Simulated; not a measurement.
**Mg$_{62}$Zr$_{2}$Si$_{32}$: geometry relaxation (part 1 of 2)**

- system: Mg$_{62}$Zr$_{2}$Si$_{32}$ (defect cell, 96 atoms in the cell)
- method: DFT, PBEsol, PAW, plane waves

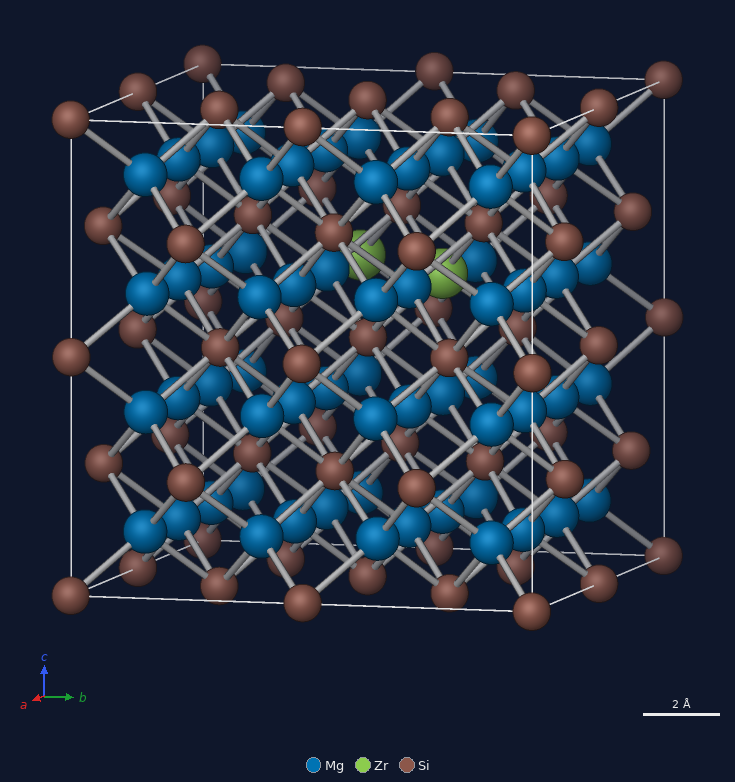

*The structure as given in the input (ball-and-stick view of the cell of the calculation, seen slightly off an axis). An atom can appear more than once, as a periodic image.*

Near neighbours in the periodic cell (some may lie outside the picture): Mg has 4 Si at 2.64 to 2.82 Å; Zr has 4 Si at 2.69 to 2.77 Å; Si has 8 Mg at 2.67 to 2.82 Å; Si has 7 Mg at 2.64 to 2.81 Å and 1 Zr at 2.69 to 2.77 Å; Si has 6 Mg at 2.73 to 2.79 Å and 2 Zr at 2.71 to 2.73 Å.

### Input
```yaml
crystal:
  lattice:
    - [12.649498, 0.000000, 0.000000]
    - [0.000000, 12.649498, 0.000000]
    - [0.000000, 0.000000, 12.649498]
  atoms:
    - { symbol: Mg, position: [0.377198, 0.125482, 0.126766] }
    - { symbol: Mg, position: [0.376909, 0.126488, 0.623540] }
    - { symbol: Mg, position: [0.374062, 0.625968, 0.124438] }
    - { symbol: Mg, position: [0.875428, 0.124382, 0.124757] }
    - { symbol: Mg, position: [0.877428, 0.129443, 0.625013] }
    - { symbol: Mg, position: [0.873001, 0.627805, 0.126484] }
    - { symbol: Mg, position: [0.874889, 0.624939, 0.627766] }
    - { symbol: Mg, position: [0.124718, 0.378478, 0.126887] }
    - { symbol: Mg, position: [0.125654, 0.873308, 0.127123] }
    - { symbol: Mg, position: [0.124885, 0.875284, 0.624726] }
    - { symbol: Mg, position: [0.625397, 0.377467, 0.125281] }
    - { symbol: Mg, position: [0.624472, 0.375758, 0.621839] }
    - { symbol: Mg, position: [0.625546, 0.872285, 0.124240] }
    - { symbol: Mg, position: [0.625798, 0.876011, 0.626955] }
    - { symbol: Mg, position: [0.125287, 0.126050, 0.373723] }
    - { symbol: Mg, position: [0.126105, 0.124191, 0.874947] }
    - { symbol: Mg, position: [0.122727, 0.626256, 0.375941] }
    - { symbol: Mg, position: [0.123195, 0.628341, 0.873802] }
    - { symbol: Mg, position: [0.622224, 0.123575, 0.375375] }
    - { symbol: Mg, position: [0.625195, 0.125344, 0.876972] }
    - { symbol: Mg, position: [0.623584, 0.625887, 0.374832] }
    - { symbol: Mg, position: [0.625739, 0.623430, 0.874705] }
    - { symbol: Mg, position: [0.128321, 0.122798, 0.127381] }
    - { symbol: Mg, position: [0.123820, 0.126909, 0.624092] }
    - { symbol: Mg, position: [0.124029, 0.627770, 0.126347] }
    - { symbol: Mg, position: [0.123774, 0.625744, 0.622538] }
    - { symbol: Mg, position: [0.626478, 0.126250, 0.122719] }
    - { symbol: Mg, position: [0.622413, 0.126300, 0.626560] }
    - { symbol: Mg, position: [0.624926, 0.625429, 0.124512] }
    - { symbol: Mg, position: [0.626721, 0.626333, 0.626863] }
    - { symbol: Mg, position: [0.376050, 0.375222, 0.375903] }
    - { symbol: Mg, position: [0.376175, 0.373688, 0.875656] }
    - { symbol: Mg, position: [0.374899, 0.874783, 0.373468] }
    - { symbol: Mg, position: [0.374872, 0.875587, 0.874802] }
    - { symbol: Mg, position: [0.874579, 0.377733, 0.376070] }
    - { symbol: Mg, position: [0.875192, 0.376319, 0.874329] }
    - { symbol: Mg, position: [0.873432, 0.875291, 0.374365] }
    - { symbol: Mg, position: [0.876551, 0.874030, 0.874570] }
    - { symbol: Mg, position: [0.374632, 0.374433, 0.124402] }
    - { symbol: Mg, position: [0.375516, 0.377068, 0.624946] }
    - { symbol: Mg, position: [0.374508, 0.874616, 0.124584] }
    - { symbol: Mg, position: [0.377592, 0.874759, 0.626887] }
    - { symbol: Mg, position: [0.876857, 0.377190, 0.123009] }
    - { symbol: Mg, position: [0.875113, 0.372384, 0.625146] }
    - { symbol: Mg, position: [0.872406, 0.874879, 0.125971] }
    - { symbol: Mg, position: [0.875659, 0.875856, 0.627677] }
    - { symbol: Mg, position: [0.374314, 0.123402, 0.374753] }
    - { symbol: Mg, position: [0.375969, 0.126799, 0.876223] }
    - { symbol: Mg, position: [0.374994, 0.626944, 0.372730] }
    - { symbol: Mg, position: [0.375080, 0.625928, 0.875081] }
    - { symbol: Mg, position: [0.875024, 0.125824, 0.375701] }
    - { symbol: Mg, position: [0.876298, 0.125056, 0.874263] }
    - { symbol: Mg, position: [0.876426, 0.623946, 0.378518] }
    - { symbol: Mg, position: [0.876200, 0.625103, 0.875312] }
    - { symbol: Mg, position: [0.122394, 0.375121, 0.375549] }
    - { symbol: Mg, position: [0.127675, 0.375307, 0.873690] }
    - { symbol: Mg, position: [0.125987, 0.875668, 0.372760] }
    - { symbol: Mg, position: [0.125103, 0.874297, 0.875951] }
    - { symbol: Mg, position: [0.624003, 0.374601, 0.375219] }
    - { symbol: Mg, position: [0.627281, 0.372277, 0.874187] }
    - { symbol: Mg, position: [0.624404, 0.876069, 0.373892] }
    - { symbol: Mg, position: [0.624934, 0.875005, 0.879096] }
    - { symbol: Zr, position: [0.372680, 0.625684, 0.624859] }
    - { symbol: Zr, position: [0.124936, 0.376829, 0.626092] }
    - { symbol: Si, position: [0.000818, 0.998988, 0.000346] }
    - { symbol: Si, position: [0.999083, 0.999766, 0.501327] }
    - { symbol: Si, position: [0.002859, 0.502576, 0.002015] }
    - { symbol: Si, position: [0.001231, 0.499963, 0.504042] }
    - { symbol: Si, position: [0.497991, 0.000965, 0.000196] }
    - { symbol: Si, position: [0.500661, 0.000901, 0.501214] }
    - { symbol: Si, position: [0.499881, 0.499455, 0.999592] }
    - { symbol: Si, position: [0.499555, 0.500296, 0.501331] }
    - { symbol: Si, position: [0.250279, 0.250758, 0.998243] }
    - { symbol: Si, position: [0.251945, 0.248256, 0.503747] }
    - { symbol: Si, position: [0.252114, 0.749914, 0.999236] }
    - { symbol: Si, position: [0.249899, 0.753491, 0.500940] }
    - { symbol: Si, position: [0.751305, 0.249849, 0.999875] }
    - { symbol: Si, position: [0.750001, 0.251543, 0.500809] }
    - { symbol: Si, position: [0.747652, 0.748232, 0.001046] }
    - { symbol: Si, position: [0.750422, 0.748154, 0.495539] }
    - { symbol: Si, position: [0.251433, 0.000333, 0.250995] }
    - { symbol: Si, position: [0.248368, 0.003033, 0.752449] }
    - { symbol: Si, position: [0.249008, 0.498455, 0.249934] }
    - { symbol: Si, position: [0.249643, 0.502423, 0.749184] }
    - { symbol: Si, position: [0.750670, 0.999167, 0.249330] }
    - { symbol: Si, position: [0.748919, 0.997375, 0.747839] }
    - { symbol: Si, position: [0.753227, 0.500721, 0.250139] }
    - { symbol: Si, position: [0.751065, 0.498443, 0.750632] }
    - { symbol: Si, position: [0.002092, 0.248987, 0.246651] }
    - { symbol: Si, position: [0.998825, 0.247484, 0.747297] }
    - { symbol: Si, position: [0.998197, 0.748462, 0.251164] }
    - { symbol: Si, position: [0.998167, 0.748500, 0.748599] }
    - { symbol: Si, position: [0.497305, 0.248694, 0.249086] }
    - { symbol: Si, position: [0.498612, 0.250473, 0.749945] }
    - { symbol: Si, position: [0.498793, 0.753913, 0.249257] }
    - { symbol: Si, position: [0.501316, 0.751613, 0.749901] }
  symmetry: { detect: false }
kpoints:
  mp_grid: { grid: [1, 1, 1], shift: [0.25, 0.25, 0.25] }
hamiltonian:
  xc: pbesol
scf:
  occupations: { method: fermi_dirac, width: 0.01 }
relax:
  f_tol: 0.03
  max_steps: 80
  escape_saddle: false
  adjacent_minimum: "off"
output:
  forces: true
  eigenvalues: true
  populations: true
```

Launched with:
```bash
dft run in.yaml --threads 4 --pin off --max-ram 42750MiB --runs-dir r --events-out ev --progress --plain --backend cuda --devices 0, --max-vram 37GiB
```

### Output
```
Pseudopotentials: kind: paw
Functional definition: PBEsol
  exchange = pbesol_x
  correlation = pbesol_c
Crystal: 96 atoms, lattice volume = 2024.044 Å³
Basis set: ecut = 420 eV, 39607 PW (Γ), exchange–correlation on 180×180×180 points (8 copies of the dense FFT grid, shifted against one another)
Bands: 482, of which v1, the nominal top of the filled ones, is band 386 counted from 1 (385 counted from 0)
Symmetry: 1 space group operations
k-points: 1
Non-local potential: Mg, projectors of the file, l = 0: 3, l = 1: 2, l = 2: 1
Non-local potential: Zr, projectors of the file, l = 0: 3, l = 1: 2, l = 2: 2, l = 3: 2
Non-local potential: Si, projectors of the file, l = 0: 2, l = 1: 2, l = 2: 2
PAW form: soft (Blöchl's): semilocal exchange-correlation on the pseudo side does not see the compensation charge
PAW frozen core: Mg, regenerated for the run's functional, and the local potential with it (the file was generated under x = pbe(κ = 0.804, μ = 0.2195149727645171), c = pbe(β = 0.06672455060314922))
PAW frozen core: Zr, regenerated for the run's functional, and the local potential with it (the file was generated under x = pbe(κ = 0.804, μ = 0.2195149727645171), c = pbe(β = 0.06672455060314922))
PAW frozen core: Si, regenerated for the run's functional, and the local potential with it (the file was generated under x = pbe(κ = 0.804, μ = 0.2195149727645171), c = pbe(β = 0.06672455060314922))
PAW one-centre angular grid: Mg, 110 points (default); XC on 64 Gauss nodes
PAW one-centre angular grid: Zr, 590 points (default); XC on 64 Gauss nodes
PAW one-centre angular grid: Si, 110 points (default); XC on 64 Gauss nodes
Initial density: superposition of atomic densities (neutral atoms: chi_scale 0, normalization atom), corrected by the library's trained network
Initial wavefunctions: pseudopotential atomic-orbital guess
Functional: x = pbesol(κ = 0.804, μ = 0.12345679012345678), c = pbesol(β = 0.046)
SCF iter   1: F=—  HF=-146707.156763 eV  |F-HF|=—  |Δ(HF+E_count)|=         —  Δρ=6.58e-3  dr2=2.20e0  ethr=1.77e-3  ⟨swp⟩=7.0  Hψ=1779  notcnv=0  defer=56
preconditioner: auto → Resta (q_TF=auto, 2.323 Å⁻¹)  ε∞=5.6  [insulator: Δε(μ)=0.086 eV  Ē_g=6.228 eV  σ=0.010 eV  W_gap=0.97  n_scr=436 (ndim 8)  ℏωp=13.3 eV  f_vac=0.007  D(μ)=5.34/eV (n_scr^D=6)  ε∞_Penn≈5.6]
SCF iter   2: F=—  HF=-146706.730354 eV  |F-HF|=—  |Δ(HF+E_count)|=   4.26e-1  Δρ=3.83e-3  dr2=7.24e-1  ethr=2.85e-4  ⟨swp⟩=2.0  Hψ=561  notcnv=0  defer=85
SCF iter   3: F=—  HF=-146706.542874 eV  |F-HF|=—  |Δ(HF+E_count)|=   1.87e-1  Δρ=6.93e-4  dr2=2.95e-2  ethr=9.37e-5  ⟨swp⟩=2.0  Hψ=538  notcnv=0  defer=85
SCF iter   4: F=—  HF=-146706.543584 eV  |F-HF|=—  |Δ(HF+E_count)|=   7.09e-4  Δρ=3.16e-4  dr2=3.70e-3  ethr=3.82e-6  ⟨swp⟩=3.0  Hψ=471  notcnv=0  defer=85
SCF iter   5: F=—  HF=-146706.543927 eV  |F-HF|=—  |Δ(HF+E_count)|=   3.43e-4  Δρ=8.97e-5  dr2=7.17e-4  ethr=4.79e-7  ⟨swp⟩=2.0  Hψ=531  notcnv=0  defer=85
SCF iter   6: F=—  HF=-146706.543940 eV  |F-HF|=—  |Δ(HF+E_count)|=   1.30e-5  Δρ=3.14e-5  dr2=7.24e-5  ethr=9.29e-8  ⟨swp⟩=2.0  Hψ=468  notcnv=0  defer=85
SCF iter   7: F=-146706.543937 eV  HF=-146706.543941 eV  |F-HF|=4.20e-6  |Δ(HF+E_count)|=   1.94e-6  Δρ=9.99e-6  dr2=7.01e-6  ethr=2.91e-9  ⟨swp⟩=15.0  Hψ=2782  notcnv=0
SCF 1 converged in 7 iterations: F = -146706.543937 eV  dr2 = 7.01e-6
  greatest PAW one-centre occupation: 1.000 electrons in one spin orbital (limit 2), on the Mg atom at site 25 (counted from 0), in its partial waves of l = 0
relax step   1: F+E_penalty+E_count = -146706.54393729 eV  Δ(F+E_penalty+E_count) = +0.000e0 eV  max|allowed force component| = 6.119e-1 eV/Å  Δτ_max = 0.0000 Å  (7 SCF iters, dr2 threshold 2.25e-5 eV, accepted)
Initial density: handed on by an earlier stage of this run
Initial wavefunctions: those handed on with the density
iter 1 solved again at ethr=1.21e-4 eV; its pass at ethr=3.10e-3 eV (dr2=9.37e-1 eV) is discarded
SCF iter   1: F=—  HF=-146707.010422 eV  |F-HF|=—  |Δ(HF+E_count)|=         —  Δρ=3.83e-3  dr2=9.48e-1  ethr=1.21e-4  ⟨swp⟩=2.0  Hψ=1506  notcnv=0  defer=85
preconditioner: auto → Resta (q_TF=auto, 2.323 Å⁻¹)  ε∞=5.5  [insulator: Δε(μ)=0.078 eV  Ē_g=6.264 eV  σ=0.010 eV  W_gap=0.96  n_scr=436 (ndim 8)  ℏωp=13.3 eV  f_vac=0.001  D(μ)=7.65/eV (n_scr^D=18)  ε∞_Penn≈5.5]
SCF iter   2: F=—  HF=-146706.897837 eV  |F-HF|=—  |Δ(HF+E_count)|=   1.13e-1  Δρ=1.92e-3  dr2=1.39e-1  ethr=1.21e-4  ⟨swp⟩=2.0  Hψ=470  notcnv=0  defer=85
SCF iter   3: F=—  HF=-146706.877293 eV  |F-HF|=—  |Δ(HF+E_count)|=   2.05e-2  Δρ=4.72e-4  dr2=7.38e-3  ethr=1.80e-5  ⟨swp⟩=3.0  Hψ=545  notcnv=0  defer=85
SCF iter   4: F=—  HF=-146706.877768 eV  |F-HF|=—  |Δ(HF+E_count)|=   4.74e-4  Δρ=1.24e-4  dr2=7.03e-4  ethr=9.56e-7  ⟨swp⟩=2.0  Hψ=510  notcnv=0  defer=85
SCF iter   5: F=—  HF=-146706.877743 eV  |F-HF|=—  |Δ(HF+E_count)|=   2.53e-5  Δρ=2.73e-5  dr2=6.18e-5  ethr=9.11e-8  ⟨swp⟩=2.0  Hψ=533  notcnv=0  defer=85
SCF iter   6: F=-146706.877738 eV  HF=-146706.877740 eV  |F-HF|=2.43e-6  |Δ(HF+E_count)|=   2.51e-6  Δρ=8.89e-6  dr2=4.91e-6  ethr=3.03e-9  ⟨swp⟩=10.0  Hψ=1912  notcnv=0
SCF 2 converged in 6 iterations: F = -146706.877738 eV  dr2 = 4.91e-6
  greatest PAW one-centre occupation: 1.000 electrons in one spin orbital (limit 2), on the Mg atom at site 39 (counted from 0), in its partial waves of l = 0
relax step   2: F+E_penalty+E_count = -146706.87773761 eV  Δ(F+E_penalty+E_count) = -3.338e-1 eV  max|allowed force component| = 6.217e-1 eV/Å  Δτ_max = 0.1936 Å  (6 SCF iters, dr2 threshold 2.34e-5 eV, accepted)
SCF iter   1: F=—  HF=-146707.083415 eV  |F-HF|=—  |Δ(HF+E_count)|=         —  Δρ=1.81e-3  dr2=1.85e-1  ethr=2.77e-4  ⟨swp⟩=5.0  Hψ=845  notcnv=0  defer=85
preconditioner: auto → Resta (q_TF=auto, 2.323 Å⁻¹)  ε∞=5.5  [insulator: Δε(μ)=0.084 eV  Ē_g=6.272 eV  σ=0.010 eV  W_gap=0.97  n_scr=436 (ndim 8)  ℏωp=13.3 eV  f_vac=0.000  D(μ)=5.99/eV (n_scr^D=18)  ε∞_Penn≈5.5]
SCF iter   2: F=—  HF=-146707.064082 eV  |F-HF|=—  |Δ(HF+E_count)|=   1.93e-2  Δρ=9.18e-4  dr2=2.81e-2  ethr=2.40e-5  ⟨swp⟩=2.0  Hψ=565  notcnv=0  defer=85
relax step   3: F+E_penalty+E_count = -146707.06363374 eV  Δ(F+E_penalty+E_count) = -1.859e-1 eV  max|allowed force component| = 1.381e-1 eV/Å  Δτ_max = 0.0832 Å  (6 SCF iters, dr2 threshold 2.42e-5 eV, accepted)
preconditioner: auto → Resta (q_TF=auto, 2.323 Å⁻¹)  ε∞=5.5  [insulator: Δε(μ)=0.084 eV  Ē_g=6.264 eV  σ=0.010 eV  W_gap=0.97  n_scr=436 (ndim 8)  ℏωp=13.3 eV  f_vac=0.000  D(μ)=5.80/eV (n_scr^D=18)  ε∞_Penn≈5.5]
SCF iter   3: F=—  HF=-146707.073559 eV  |F-HF|=—  |Δ(HF+E_count)|=   3.18e-3  Δρ=4.52e-5  dr2=7.32e-5  ethr=1.53e-7  ⟨swp⟩=2.0  Hψ=720  notcnv=0  defer=85
SCF iter   4: F=—  HF=-146707.073552 eV  |F-HF|=—  |Δ(HF+E_count)|=   6.43e-6  Δρ=1.08e-5  dr2=8.23e-6  ethr=9.48e-9  ⟨swp⟩=2.0  Hψ=533  notcnv=0  defer=85
iter 5 did not close the SCF: its close was put off for the readings that it lacked (scf_convergence_deferred on its scf_iter line)
SCF iter   5: F=-146707.073551 eV  HF=-146707.073551 eV  |F-HF|=5.56e-7  |Δ(HF+E_count)|=   7.89e-7  Δρ=2.88e-6  dr2=7.77e-7  ethr=1.07e-9  ⟨swp⟩=2.0  Hψ=529  notcnv=0  defer=85
SCF iter   6: F=-146707.073551 eV  HF=-146707.073551 eV  |F-HF|=4.93e-8  |Δ(HF+E_count)|=   7.02e-8  Δρ=9.91e-7  dr2=7.62e-8  ethr=1.01e-10  ⟨swp⟩=8.0  Hψ=1805  notcnv=0
SCF 4 converged in 6 iterations: F = -146707.073551 eV  dr2 = 7.62e-8
relax step   4: F+E_penalty+E_count = -146707.07355131 eV  Δ(F+E_penalty+E_count) = -9.918e-3 eV  max|allowed force component| = 2.685e-2 eV/Å  Δτ_max = 0.0169 Å  (6 SCF iters, dr2 threshold 1.19e-6 eV, accepted)
iter 1 solved again at ethr=1.14e-11 eV; its pass at ethr=3.10e-3 eV (dr2=8.81e-8 eV) is discarded
SCF iter   1: F=—  HF=-146707.073488 eV  |F-HF|=—  |Δ(HF+E_count)|=         —  Δρ=1.36e-6  dr2=8.76e-8  ethr=1.14e-11  ⟨swp⟩=2.0  Hψ=1404  notcnv=0
preconditioner: auto → Resta (q_TF=auto, 2.323 Å⁻¹)  ε∞=5.5  [insulator: Δε(μ)=0.084 eV  Ē_g=6.264 eV  σ=0.010 eV  W_gap=0.97  n_scr=436 (ndim 8)  ℏωp=13.3 eV  f_vac=0.000  D(μ)=6.07/eV (n_scr^D=18)  ε∞_Penn≈5.5]
iter 2 did not close the SCF: its close was put off for the readings that it lacked (scf_convergence_deferred on its scf_iter line)
SCF iter   2: F=-146707.073551 eV  HF=-146707.073551 eV  |F-HF|=9.02e-10  |Δ(HF+E_count)|=   6.36e-5  Δρ=7.05e-7  dr2=1.34e-8  ethr=1.14e-11  ⟨swp⟩=2.0  Hψ=784  notcnv=0
iter 3 did not close the SCF: its close was put off for the readings that it lacked (scf_convergence_deferred on its scf_iter line)
SCF iter   3: F=-146707.073551 eV  HF=-146707.073551 eV  |F-HF|=5.82e-10  |Δ(HF+E_count)|=  2.04e-10  Δρ=3.94e-7  dr2=4.70e-9  ethr=1.73e-12  ⟨swp⟩=2.0  Hψ=399  notcnv=0
iter 4 did not close the SCF: its close was put off for the readings that it lacked (scf_convergence_deferred on its scf_iter line)
SCF iter   4: F=-146707.073551 eV  HF=-146707.073551 eV  |F-HF|=5.82e-11  |Δ(HF+E_count)|=   1.16e-9  Δρ=7.11e-8  dr2=2.53e-10  ethr=1.00e-12  ⟨swp⟩=2.0  Hψ=468  notcnv=0
iter 5 did not close the SCF: its close was put off for the readings that it lacked (scf_convergence_deferred on its scf_iter line)
SCF iter   5: F=-146707.073551 eV  HF=-146707.073551 eV  |F-HF|=5.82e-11  |Δ(HF+E_count)|=  2.91e-11  Δρ=3.70e-8  dr2=2.44e-11  ethr=1.00e-12  ⟨swp⟩=1.0  Hψ=397  notcnv=0
SCF iter   6: F=-146707.073551 eV  HF=-146707.073551 eV  |F-HF|=2.91e-11  |Δ(HF+E_count)|=  5.82e-11  Δρ=1.24e-8  dr2=2.62e-12  ethr=1.00e-12  ⟨swp⟩=2.0  Hψ=889  notcnv=0
SCF 5 converged in 6 iterations: F = -146707.073551 eV  dr2 = 2.62e-12
relax step   5: F+E_penalty+E_count = -146707.07355136 eV  Δ(F+E_penalty+E_count) = -4.956e-8 eV  max|allowed force component| = 2.688e-2 eV/Å  Δτ_max = 0.0000 Å  (6 SCF iters, accepted)
```

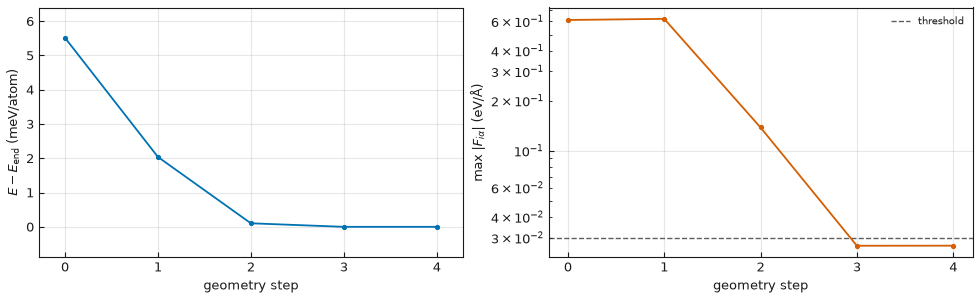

*Progress of the relaxation, step by step (the first geometry is step 0 here and step 1 in the log).*

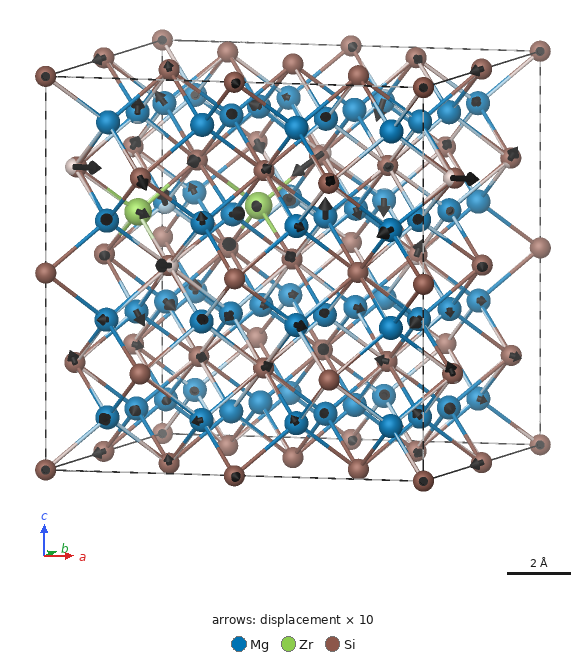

*Start (faint) and end (solid) with the displacements as black arrows, magnified 10 times (ball-and-stick view of the cell of the calculation, seen at an oblique angle).*

Si96 moves most: 0.13 Å. By element the largest moves are Si 0.13 Å, Mg 0.10 Å, Zr 0.05 Å. The cell doesn't change. Distances before and after: Mg5–Si90 2.642 → 2.792 Å, Mg2–Si74 2.677 → 2.783 Å, Zr63–Si96 2.773 → 2.673 Å, Mg35–Si89 2.817 → 2.729 Å. Among the angles that change: Si76–Mg42–Si96 110.7° → 104.7°, Si74–Mg24–Si90 110.9° → 105.7°, Si74–Mg40–Si84 109.5° → 104.9°. Over 4 geometry steps the energy falls by 5.5 meV per atom. The largest force component goes from 0.61 to 0.027 eV/Å. (Atoms are counted from 1 in the order of the input.)

```
SCF converged after 6 iterations
Free energy (F): -146707.073551 eV
Harris-Foulkes:  -146707.073551 eV  (|F-HF|=2.91e-11)
Internal energy: -146707.070323 eV  (E = F + TS)
E sigma→0 (E₀):  -146707.071937 eV
Entropy (-TS):   -0.003228 eV (-0.034 meV/atom)
Fermi energy:    6.375198 eV
--- Per-component energies (eV) ---
  E_band       = -21904.775352
  E_kinetic    = 6622.809461
  E_local      = -106599.039388  (includes V_loc(G=0)·N_el)
  E_nonlocal   = 6962.416253
  E_hartree    = 38586.708559
  E_xc         = -3839.137891
  E_vxc        = -4173.394627  (∫ρ·V_xc dr)
  E_paw        = -39196.934451  (= ΣΔE_a)
  E_vpaw       = -1890.984261  (= ΣTr[D̂ρ^β])
  E_aug_tail   = 0.000085  (compensation charges beyond the density's cutoff)
  E_ewald      = -49248.883794
  E_core_change = 4.990843  (= ΣΔE_core)
  E_smearing   = -0.003228  (= −TS)
  E_closure    = 0.000000  (closes the sum)
  Σ components = -146707.073551   (vs F -146707.073551, Δ=0.00e0)
```

Time and hardware: the PBEsol relaxation behind this (96 atoms in its input) needed 13 s (wall time) on one NVIDIA H100 GPU, with 4 threads of AMD EPYC 7R13. The host was shared, so the time is rough. The program was a development build.
